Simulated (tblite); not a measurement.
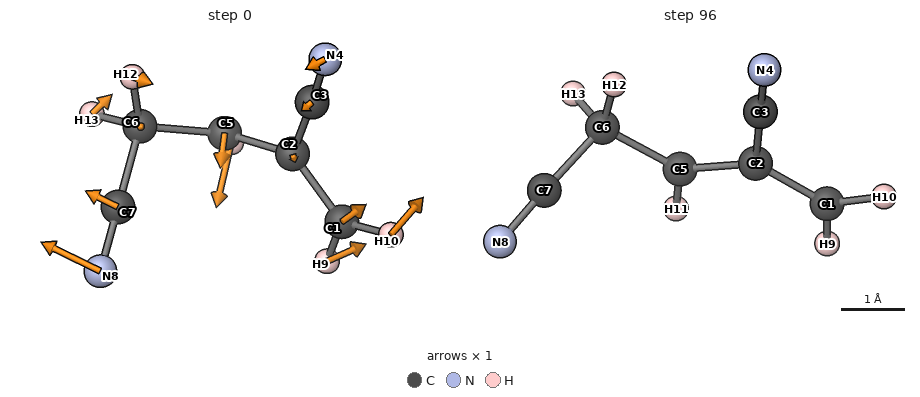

The structure of C$_{6}$H$_{5}$N$_{2}$ (multiplicity 2) before (left) and after (right) a relaxation, at one scale. The orange arrows give the displacements, at their true length.

Style: ball-and-stick. Shown at a tilt.

Computed with GFN2-xTB geometry optimisation, gas phase in tblite. 

What changed between the two?

The energy falls by 13.5 kcal/mol in 96 geometry steps. H11 moves most after the best rigid fit: 1.17 Å. Largest moves by element: H 1.17 Å, N 1.09 Å, C 0.62 Å. Near-neighbour distances that change, for instance: C2–C5 1.436 → 1.389 Å, C6–H13 1.122 → 1.097 Å, C7–N8 1.164 → 1.142 Å, C1–C2 1.358 → 1.378 Å. Bond angles that change, for instance: H9–C1–H10 123.6° → 118.2°, C2–C1–H9 115.3° → 120.7°, C2–C5–C6 119.3° → 124.0°. Groups turn about C2–C5 by about 50°, C5–C6 by about 45°. The run took 0.4 s on 1 thread of Arm Neoverse V2, with other jobs on the host.
